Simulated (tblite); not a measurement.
C$_{7}$H$_{13}$ClSi: geometry relaxation (part 1 of 2)

- system: C$_{7}$H$_{13}$ClSi
- method: GFN2-xTB geometry optimisation, gas phase (tblite 0.8.0)

It belongs to a series of runs on one base structure; here: H on C replaced by tBu.

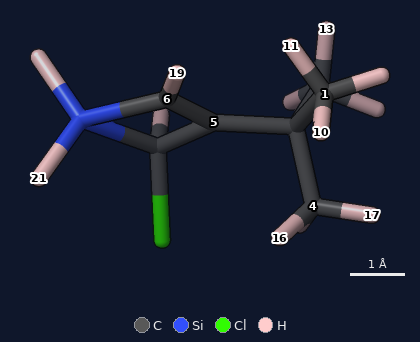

Fig. 1: The structure as given in the input (stick view, seen at a tilt; atoms are numbered from 1 in the order of the input).

Key numbers:

| quantity | value |
| --- | --- |
| outcome | converged |
| total energy | −757.9401 eV |
| hardware | 1 CPU thread, shared host |
| wall time | 1.7 s |
| peak memory | 0.18 GiB |

Input file:
```
{"job": {"kind": "relax", "xc": "GFN2-xTB", "basis": "xTB"}, "charge": 0, "multiplicity": 1}
C     -1.502100    -0.410800     1.335000
C     -0.928300     0.122200     0.056900
C     -1.581700    -0.478500    -1.150300
C     -0.992700     1.635200    -0.022700
C      0.553100    -0.224600     0.092300
C      1.378200    -0.826000     0.888900
Si     2.964700    -0.720000     0.002700
C      1.601800     0.058200    -0.896700
Cl     1.807400     1.776400    -1.315900
H     -1.250200     0.267400     2.184000
H     -1.023600    -1.390500     1.581700
H     -2.596500    -0.550600     1.251700
H     -1.873900    -1.524800    -0.967300
H     -2.544300     0.110100    -1.273400
H     -1.050400    -0.289500    -2.095900
H     -0.233400     2.080800     0.672100
H     -2.018500     1.987000     0.215900
H     -0.735700     1.952100    -1.050600
H      1.165700    -1.290100     1.898300
H      3.507500    -1.981700    -0.503900
H      3.960300     0.200500     0.576500
H      1.382300    -0.483400    -1.880900
```

The first line tells a small driver script what to run in tblite; the rest is the geometry in Å.

Run as:
```bash
OMP_NUM_THREADS=1 python <driver script> task.json out
```

Output:
```
step      E/eV     max force
  0    -756.74145    6.691
  1    -757.36855    3.833
  2    -757.56781    1.169
  3    -757.64503    0.884
  4    -757.72627    0.495
  5    -757.74603    0.381
  6    -757.76592    0.307
  7    -757.78076    0.365
  8    -757.79442    0.308
  9    -757.80254    0.183
 10    -757.80851    0.219
 11    -757.81495    0.224
 12    -757.82290    0.304
 13    -757.83058    0.239
 14    -757.83663    0.154
 15    -757.84131    0.135
 16    -757.84557    0.182
 17    -757.84996    0.183
 18    -757.85444    0.141
 19    -757.85879    0.129
 20    -757.86306    0.133
 21    -757.86736    0.139
 22    -757.87145    0.128
 23    -757.87510    0.114
 24    -757.87828    0.135
 25    -757.88094    0.123
 26    -757.88312    0.124
 27    -757.88504    0.097
 28    -757.88704    0.108
 29    -757.88944    0.104
 30    -757.89200    0.136
 31    -757.89422    0.105
 32    -757.89597    0.107
 33    -757.89770    0.104
 34    -757.89976    0.108
 35    -757.90173    0.103
 36    -757.90305    0.061
 37    -757.90375    0.077
 38    -757.90426    0.096
 39    -757.90488    0.078
 40    -757.90632    0.043
 41    -757.90690    0.055
 42    -757.90750    0.053
 43    -757.90787    0.034
 44    -757.90834    0.044
 45    -757.90871    0.056
 46    -757.90908    0.054
 47    -757.90943    0.051
 48    -757.90980    0.038
 49    -757.91017    0.040
 50    -757.91052    0.043
 51    -757.91086    0.060
 52    -757.91121    0.058
 53    -757.91159    0.043
 54    -757.91196    0.045
 55    -757.91228    0.043
 56    -757.91253    0.054
 57    -757.91274    0.043
 58    -757.91291    0.028
 59    -757.91304    0.028
 60    -757.91313    0.023
 61    -757.91324    0.025
 62    -757.91336    0.028
 63    -757.91351    0.028
 64    -757.91366    0.029
 65    -757.91383    0.030
 66    -757.91401    0.032
 67    -757.91424    0.033
 68    -757.91445    0.030
 69    -757.91464    0.038
 70    -757.91478    0.033
 71    -757.91490    0.031
 72    -757.91501    0.024
 73    -757.91511    0.021
 74    -757.91521    0.021
 75    -757.91532    0.023
 76    -757.91546    0.026
 77    -757.91563    0.035
 78    -757.91583    0.036
 79    -757.91606    0.035
 80    -757.91629    0.033
 81    -757.91654    0.035
 82    -757.91682    0.041
 83    -757.91712    0.037
 84    -757.91736    0.037
 85    -757.91754    0.036
 86    -757.91768    0.032
 87    -757.91785    0.041
 88    -757.91808    0.056
 89    -757.91834    0.050
 90    -757.91861    0.036
 91    -757.91886    0.033
 92    -757.91909    0.036
 93    -757.91931    0.041
 94    -757.91949    0.030
 95    -757.91970    0.038
 96    -757.91994    0.045
 97    -757.92055    0.049
 98    -757.92095    0.047
 99    -757.92179    0.061
100    -757.92253    0.062
101    -757.92346    0.059
102    -757.92437    0.061
103    -757.92530    0.075
104    -757.92612    0.106
105    -757.92758    0.082
106    -757.92928    0.054
107    -757.92988    0.058
108    -757.93019    0.040
109    -757.93048    0.045
110    -757.93089    0.047
111    -757.93145    0.052
112    -757.93195    0.087
113    -757.93246    0.051
114    -757.93310    0.046
115    -757.93384    0.062
116    -757.93441    0.067
117    -757.93519    0.052
118    -757.93566    0.046
119    -757.93599    0.034
120    -757.93623    0.034
121    -757.93653    0.049
122    -757.93689    0.046
123    -757.93721    0.029
124    -757.93733    0.030
125    -757.93743    0.025
126    -757.93755    0.020
127    -757.93772    0.027
128    -757.93794    0.042
129    -757.93817    0.035
130    -757.93832    0.032
131    -757.93843    0.022
132    -757.93853    0.024
133    -757.93863    0.023
134    -757.93875    0.026
135    -757.93888    0.027
136    -757.93902    0.028
137    -757.93916    0.028
138    -757.93928    0.025
139    -757.93939    0.019
140    -757.93948    0.020
141    -757.93955    0.014
142    -757.93962    0.014
143    -757.93967    0.014
144    -757.93972    0.015
145    -757.93976    0.014
146    -757.93981    0.013
147    -757.93985    0.017
148    -757.93991    0.022
149    -757.93997    0.021
150    -757.94003    0.016
151    -757.94007    0.010
152    -757.94009    0.011
153    -757.94011    0.009
```

Trajectory as extended XYZ (Å, eV, eV/Å), 10 of the 154 frames kept, from step=0 to step=153:
```
22
Properties=species:S:1:pos:R:3:forces:R:3 step=0 energy=-756.74145
C    -1.5021   -0.4108    1.3350   -0.3550  -0.5830   1.3720
C    -0.9283    0.1222    0.0569    2.1330  -0.0900   0.2280
C    -1.5817   -0.4785   -1.1503   -1.9850   0.5470  -0.7550
C    -0.9927    1.6352   -0.0227    0.0650   0.9450   0.0600
C     0.5531   -0.2246    0.0923   -1.1090   1.0510  -1.2840
C     1.3782   -0.8260    0.8889   -0.2260  -2.9540   5.9990
Si    2.9647   -0.7200    0.0027    2.9910  -0.7840   1.2480
C     1.6018    0.0582   -0.8967   -1.7840   1.2400  -5.4650
Cl    1.8074    1.7764   -1.3159    0.1940   0.3670  -0.3200
H    -1.2502    0.2674    2.1840   -0.4010  -0.4510  -0.6040
H    -1.0236   -1.3905    1.5817   -0.6470   0.6200  -0.2330
H    -2.5965   -0.5506    1.2517    0.5830   0.1680   0.2420
H    -1.8739   -1.5248   -0.9673    0.4620   0.3710  -0.4570
H    -2.5443    0.1101   -1.2734    0.6830  -0.7970   0.0300
H    -1.0504   -0.2895   -2.0959    0.0430  -0.5220   0.5400
H    -0.2334    2.0808    0.6721   -0.9140  -0.1910  -0.5100
H    -2.0185    1.9870    0.2159    0.7150  -0.0940  -0.0420
H    -0.7357    1.9521   -1.0506   -0.2400   0.0040   0.6020
H     1.1657   -1.2901    1.8983   -0.1200   0.3420  -0.9780
H     3.5075   -1.9817   -0.5039   -0.0090   0.1490  -0.0680
H     3.9603    0.2005    0.5765   -0.1530  -0.1790  -0.2140
H     1.3823   -0.4834   -1.8809    0.0730   0.8400   0.6080
22
Properties=species:S:1:pos:R:3:forces:R:3 step=17 energy=-757.84996
C    -1.5123   -0.3996    1.3626    0.0090   0.0260  -0.0340
C    -0.8480    0.1235    0.0789    0.0400   0.0020   0.0340
C    -1.5684   -0.4856   -1.1321    0.0490  -0.0010   0.0150
C    -0.9963    1.6508    0.0205    0.0010  -0.0140   0.0100
C     0.6136   -0.2230    0.0496    0.0110  -0.0340   0.0290
C     1.3528   -0.8582    0.9759    0.0280   0.0340  -0.0140
Si    2.9815   -0.7647    0.0344   -0.1210  -0.0090   0.0960
C     1.6042    0.0463   -1.0652   -0.1100   0.0860   0.0770
Cl    1.8857    1.7908   -1.4200   -0.0510  -0.1750  -0.0120
H    -1.2531    0.2248    2.2156    0.0350  -0.0370  -0.0300
H    -1.2120   -1.4236    1.5788   -0.0470   0.0370  -0.0830
H    -2.5941   -0.3854    1.2394    0.0270   0.0550   0.0450
H    -1.7121   -1.5555   -0.9952    0.0320   0.0010  -0.0280
H    -2.5400   -0.0089   -1.2441   -0.0230  -0.0810  -0.0260
H    -0.9996   -0.3231   -2.0434   -0.0260   0.0200  -0.0340
H    -0.3185    2.1286    0.7264   -0.0660  -0.0030   0.0010
H    -2.0199    1.9237    0.2708    0.0300   0.0560  -0.0360
H    -0.7632    2.0126   -0.9776   -0.0380   0.0430   0.0440
H     0.9914   -1.2418    1.9159    0.1240  -0.0290  -0.0070
H     3.5893   -1.9759   -0.4952    0.0000  -0.1110  -0.0520
H     3.9809    0.1728    0.5175    0.0570   0.0830   0.0180
H     1.3278   -0.4093   -2.0150    0.0390   0.0530  -0.0100
22
Properties=species:S:1:pos:R:3:forces:R:3 step=34 energy=-757.89976
C    -1.5238   -0.3750    1.3513    0.0170   0.0260  -0.0470
C    -0.8458    0.1467    0.0807    0.0750   0.0140   0.0070
C    -1.5023   -0.5052   -1.1444    0.0200   0.0130   0.0210
C    -1.0234    1.6712    0.0324   -0.0440   0.0120   0.0000
C     0.6130   -0.2021    0.0841    0.0390  -0.0370  -0.0170
C     1.3604   -0.8344    1.0055    0.0440  -0.0130   0.0260
Si    2.9734   -0.7751    0.0359   -0.0480  -0.0110   0.0250
C     1.5827    0.0282   -1.0502   -0.0240   0.1050  -0.0120
Cl    1.8417    1.7563   -1.4674    0.0160  -0.0820  -0.0240
H    -1.0959    0.0999    2.2308    0.0030  -0.0370   0.0140
H    -1.4138   -1.4532    1.4356    0.0200  -0.0070   0.0240
H    -2.5838   -0.1391    1.3158   -0.0550  -0.0190   0.0330
H    -1.4500   -1.5882   -1.0602   -0.0110  -0.0420  -0.0090
H    -2.5457   -0.2108   -1.2088   -0.0500   0.0090  -0.0010
H    -1.0042   -0.2116   -2.0645   -0.0190   0.0770   0.0100
H    -0.4165    2.1521    0.7971    0.0070  -0.0300   0.0000
H    -2.0654    1.9138    0.2212   -0.0760   0.0510  -0.0100
H    -0.7479    2.0852   -0.9325    0.0390  -0.0670  -0.0250
H     1.0309   -1.2307    1.9516   -0.0050   0.0340  -0.0010
H     3.5202   -2.0217   -0.4929    0.0100  -0.0090   0.0040
H     4.0006    0.1692    0.4559    0.0040  -0.0110   0.0060
H     1.2851   -0.4560   -1.9787    0.0390   0.0260  -0.0220
22
Properties=species:S:1:pos:R:3:forces:R:3 step=51 energy=-757.91086
C    -1.5189   -0.3878    1.3583    0.0120   0.0000  -0.0140
C    -0.8487    0.1488    0.0878    0.0050  -0.0040  -0.0070
C    -1.5066   -0.4905   -1.1443    0.0040   0.0010   0.0140
C    -1.0364    1.6710    0.0243    0.0030   0.0000   0.0050
C     0.6157   -0.1897    0.0860   -0.0270  -0.0490  -0.0230
C     1.3652   -0.8050    1.0178   -0.0130  -0.0050   0.0100
Si    2.9719   -0.7792    0.0412   -0.0040  -0.0150   0.0240
C     1.5853    0.0200   -1.0549   -0.0180   0.0260   0.0020
Cl    1.8647    1.7333   -1.4984    0.0010   0.0200  -0.0160
H    -1.0577    0.0380    2.2460    0.0050   0.0240  -0.0090
H    -1.4382   -1.4712    1.4103    0.0220  -0.0050  -0.0130
H    -2.5746   -0.1245    1.3652    0.0090   0.0030  -0.0300
H    -1.3768   -1.5710   -1.1283    0.0120  -0.0030  -0.0070
H    -2.5722   -0.2716   -1.1568    0.0070   0.0110   0.0220
H    -1.0684   -0.0988   -2.0589   -0.0090  -0.0050  -0.0020
H    -0.4681    2.1607    0.8117   -0.0050  -0.0080   0.0270
H    -2.0883    1.9187    0.1488   -0.0120   0.0020   0.0000
H    -0.7026    2.0627   -0.9317    0.0070   0.0040   0.0000
H     1.0344   -1.1800    1.9714    0.0060   0.0160   0.0120
H     3.5004   -2.0394   -0.4741    0.0070  -0.0120   0.0020
H     4.0174    0.1461    0.4587   -0.0020   0.0030  -0.0120
H     1.2920   -0.4712   -1.9816   -0.0100  -0.0030   0.0140
22
Properties=species:S:1:pos:R:3:forces:R:3 step=68 energy=-757.91445
C    -1.5106   -0.3937    1.3491   -0.0080  -0.0080   0.0100
C    -0.8467    0.1510    0.0800    0.0040  -0.0040   0.0280
C    -1.5121   -0.4815   -1.1504    0.0120   0.0140   0.0100
C    -1.0357    1.6734    0.0366    0.0000   0.0040   0.0090
C     0.6160   -0.1893    0.0795   -0.0050   0.0060   0.0100
C     1.3648   -0.7824    1.0261    0.0100  -0.0200   0.0010
Si    2.9696   -0.7881    0.0446   -0.0020   0.0010   0.0220
C     1.5860    0.0036   -1.0623   -0.0220   0.0140  -0.0150
Cl    1.8665    1.7134   -1.5252    0.0090  -0.0160  -0.0060
H    -1.0675    0.0541    2.2356   -0.0040   0.0020  -0.0080
H    -1.3982   -1.4740    1.4096    0.0020  -0.0010  -0.0050
H    -2.5728   -0.1591    1.3446    0.0010   0.0010  -0.0120
H    -1.3386   -1.5566   -1.1688   -0.0010   0.0220  -0.0030
H    -2.5852   -0.3045   -1.1211    0.0080   0.0000  -0.0090
H    -1.1194   -0.0463   -2.0657    0.0070  -0.0110  -0.0080
H    -0.5124    2.1450    0.8652    0.0090  -0.0040   0.0190
H    -2.0934    1.9162    0.1128   -0.0150  -0.0020  -0.0070
H    -0.6523    2.0894   -0.8897   -0.0040  -0.0060  -0.0130
H     1.0330   -1.1326    1.9891    0.0180   0.0090  -0.0050
H     3.4881   -2.0667   -0.4393   -0.0090   0.0200   0.0060
H     4.0214    0.1438    0.4302    0.0040  -0.0070  -0.0040
H     1.2891   -0.4959   -1.9822   -0.0140  -0.0140  -0.0200
```

Hardware used: one thread of Arm Neoverse V1. The machine was shared with other jobs.
